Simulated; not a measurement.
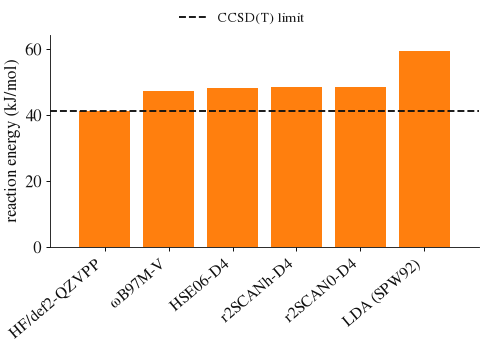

Electronic reaction energy of C₂H₈AlB (CC[BH][AlH2]) + SiH₄Se ([SiH3][SeH]) → C₂H₈SeSi (CC[Se][SiH3]) + AlBH₄ ([BH2][AlH2]) (SMILES in brackets) at several levels (functionals in def2-TZVPP unless a basis is named), isolated molecules at PBE0-D4 triple-zeta geometries, minima by their frequencies, no zero-point or thermal terms. The line is frozen-core CCSD(T) at the basis limit (MP2 extrapolated from triple and quadruple zeta, plus CCSD(T) less MP2 in a smaller set).

What do zero-point energy and temperature add?

Answer. Zero-point change 3.5 kJ/mol; at 298.15 K and 1 bar the CCSD(T) limit plus thermal terms gives an enthalpy of reaction of 44.7 and a free energy of 49.0 kJ/mol (harmonic PBE0-D4 modes, ideal gas).

Give the values.

Answer.
```tsv
level	kJ/mol	less CCSD(T) limit
HF/def2-QZVPP	41.3	0.1
ωB97M-V	47.3	6.2
HSE06-D4	48.2	7.1
r2SCANh-D4	48.4	7.3
r2SCAN0-D4	48.5	7.4
LDA (SPW92)	59.5	18.4
CCSD(T) limit	41.1	0.0
```

Caveats: no scalar relativity up to krypton; outer-core shells are correlated without core-valence functions, which makes the correlated values less sure; one conformer of each flexible molecule.
